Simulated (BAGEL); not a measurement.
**HF/3-21G (density fitting with qzvpp-jkfit) run of C3H4FN (SMILES N#CCCF)**

What is the electronic atomisation energy of C3H4FN at HF/3-21G (density fitting with qzvpp-jkfit)? 

Program for the calculation: BAGEL 1.2.2.

25 further runs of the same task are left out: 2 that didn't finish, 23 set aside as unsound or not needed.

### Step 1. The structure to begin with

C3H4FN has 9 atoms, charge 0, and is taken as a singlet. SMILES: `N#CCCF`. Geometry: relaxed at GFN2-xTB. This is one conformer, not always the lowest.

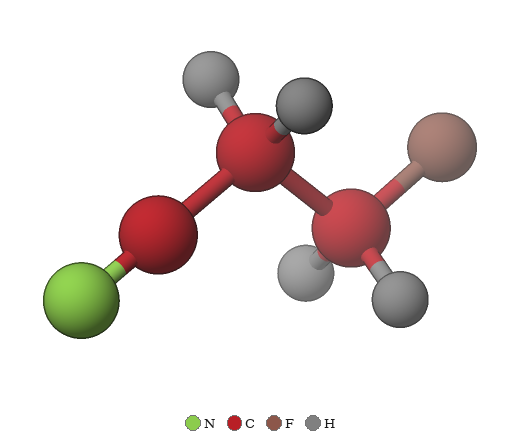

The structure, seen from a chosen angle (nitrogen green, carbon red, fluorine brown, hydrogen grey).

### Step 2. The energy at HF/3-21G (density fitting with qzvpp-jkfit)

Input file hf.json:

```json
{ "bagel" : [

{
  "title" : "molecule",
  "basis" : "3-21g",
  "df_basis" : "qzvpp-jkfit",
  "angstrom" : true,
  "geometry" : [
    { "atom" : "N", "xyz" : [      -1.148140,       1.962970,       1.293650 ] },
    { "atom" : "C", "xyz" : [      -0.476170,       1.103940,       0.954330 ] },
    { "atom" : "C", "xyz" : [       0.368960,       0.021630,       0.519890 ] },
    { "atom" : "C", "xyz" : [      -0.085650,      -0.507720,      -0.841540 ] },
    { "atom" : "F", "xyz" : [       0.736810,      -1.532580,      -1.227670 ] },
    { "atom" : "H", "xyz" : [       1.400560,       0.379370,       0.451330 ] },
    { "atom" : "H", "xyz" : [       0.328700,      -0.782560,       1.260780 ] },
    { "atom" : "H", "xyz" : [      -1.103020,      -0.910350,      -0.796110 ] },
    { "atom" : "H", "xyz" : [      -0.022050,       0.265290,      -1.614670 ] }
  ]
},

{ "title" : "hf" },

{ "title" : "print", "file" : "orbitals.molden", "orbitals" : true }

]}
```

Launch:

```bash
$ BAGEL_NUM_THREADS=1 BAGEL hf.json > hf.out
```

The log of the run:

```text
* using 1 threads per process

  ===============================================================
  ===============================================================

  *** Geometry ***

  { "atom" : "N", "xyz" : [     -2.169670,      3.709476,      2.444644 ] },
  { "atom" : "C", "xyz" : [     -0.899831,      2.086144,      1.803422 ] },
  { "atom" : "C", "xyz" : [      0.697233,      0.040875,      0.982450 ] },
  { "atom" : "C", "xyz" : [     -0.161855,     -0.959452,     -1.590280 ] },
  { "atom" : "F", "xyz" : [      1.392369,     -2.896156,     -2.319960 ] },
  { "atom" : "H", "xyz" : [      2.646675,      0.716905,      0.852890 ] },
  { "atom" : "H", "xyz" : [      0.621153,     -1.478824,      2.382529 ] },
  { "atom" : "H", "xyz" : [     -2.084406,     -1.720312,     -1.504430 ] },
  { "atom" : "H", "xyz" : [     -0.041668,      0.501325,     -3.051284 ] },

  Number of auxiliary basis functions:      451

  Since a DF basis is specified, we compute 2- and 3-index integrals:
    o Being stored without compression. Storage requirement is 0.010 GB

  Number of basis functions:       53
  Number of electrons      :       38

    * METHOD: MOLECULE                             0.15

  *** RHF ***

  === Nuclear Repulsion ===
   152.9597143854

      * DIIS with orbital gradients will be used.

  === RHF iteration (3-21g) ===
      0       -268.13611276          0.02785387           0.03
      1       -268.21999772          0.02340686           0.03
      2       -268.31915887          0.00284673           0.03
      3       -268.32152292          0.00133599           0.03
      4       -268.32194369          0.00021275           0.03
      5       -268.32197075          0.00007124           0.03
      6       -268.32197278          0.00001899           0.03
      7       -268.32197295          0.00000515           0.03
      8       -268.32197296          0.00000339           0.03
      9       -268.32197296          0.00000081           0.03
     10       -268.32197296          0.00000040           0.03
     11       -268.32197296          0.00000021           0.03
     12       -268.32197296          0.00000010           0.03
     13       -268.32197296          0.00000004           0.03
     14       -268.32197296          0.00000002           0.03
     15       -268.32197296          0.00000001           0.03
     16       -268.32197296          0.00000000           0.03
    * SCF iteration converged.

    * Permanent dipole moment:
           (   -0.375379,     0.500757,     0.217207) a.u.

    * METHOD: HF                                   0.57

    * METHOD: PRINT                                0.01

  ===============================================================
```

Run time: 0.85 s. Hardware: 1 thread of Arm Neoverse V1, shared host.

### Step 3. The C atom

Input file input.json:

```json
{ "bagel" : [

{
  "title" : "molecule",
  "basis" : "3-21g",
  "df_basis" : "qzvpp-jkfit",
  "angstrom" : true,
  "geometry" : [
    { "atom" : "C", "xyz" : [    0.000000,    0.000000,    0.000000 ] }
  ]
},
{
  "title" : "uhf",
  "nopen" : 2
},
{
  "title" : "print",
  "file" : "orbitals.molden",
  "orbitals" : true
}

]}
```

Run the same way, it converges to -37.48108 Eh (log not shown).

### Step 4. The F atom, same level

Input file input.json:

```json
{ "bagel" : [

{
  "title" : "molecule",
  "basis" : "3-21g",
  "df_basis" : "qzvpp-jkfit",
  "angstrom" : true,
  "geometry" : [
    { "atom" : "F", "xyz" : [       0.000000,       0.000000,       0.000000 ] }
  ]
},

{ "title" : "uhf", "nopen" : 1 },

{ "title" : "print", "file" : "orbitals.molden", "orbitals" : true }

]}
```

Run the same way, it converges to -98.84494 Eh (log not shown).

### Step 5. The H atom

Edit input.json of step 4 so:

```diff
@@ -8,3 +8,3 @@
   "geometry" : [
-    { "atom" : "F", "xyz" : [       0.000000,       0.000000,       0.000000 ] }
+    { "atom" : "H", "xyz" : [       0.000000,       0.000000,       0.000000 ] }
   ]
```

Run the same way, it converges to -0.49620 Eh (log not shown).

### Step 6. The N atom at the same level

Input file job.json:

```json
{ "bagel": [

{
  "title": "molecule",
  "basis": "3-21g",
  "df_basis": "qzvpp-jkfit",
  "angstrom": true,
  "geometry": [
    { "atom": "N", "xyz": [    0.000000,    0.000000,    0.000000 ] }
  ]
},
{
  "title": "uhf",
  "nopen": 3
},
{
  "title": "print",
  "file": "orbitals.molden",
  "orbitals": true
}

]}
```

Run the same way, it converges to -54.10535 Eh (log not shown).

### Step 7. Results

Level: HF/3-21G (density fitting with qzvpp-jkfit).

| quantity | value |
| --- | --- |
| molecule: total energy | -268.32197 Eh |
| molecule: dipole moment | 1.68 D |
| molecule: HOMO energy | -12.80 eV |
| molecule: LUMO energy | 5.42 eV |
| molecule: HOMO–LUMO gap | 18.22 eV |
| C atom: total energy | -37.48108 Eh |
| C atom: dipole moment | 0.00 D |
| C atom: ⟨S²⟩ | 2.001 |
| F atom: total energy | -98.84494 Eh |
| F atom: dipole moment | 0.00 D |
| F atom: ⟨S²⟩ | 0.750 |
| H atom: total energy | -0.49620 Eh |
| H atom: dipole moment | 0.00 D |
| H atom: ⟨S²⟩ | 0.750 |
| N atom: total energy | -54.10535 Eh |
| N atom: dipole moment | 0.00 D |
| N atom: ⟨S²⟩ | 3.752 |
| electronic atomisation energy | 25.678 eV |

In words: Taking the molecule apart into free atoms costs 25.68 eV (2478 kJ/mol), before zero-point energy and without spin-orbit coupling. Hartree–Fock lacks the correlation of the bonding pairs, which as a rule makes this value much too low; in minimal bases other errors can mask that. The basis has no polarisation functions, which makes bonds too weak.
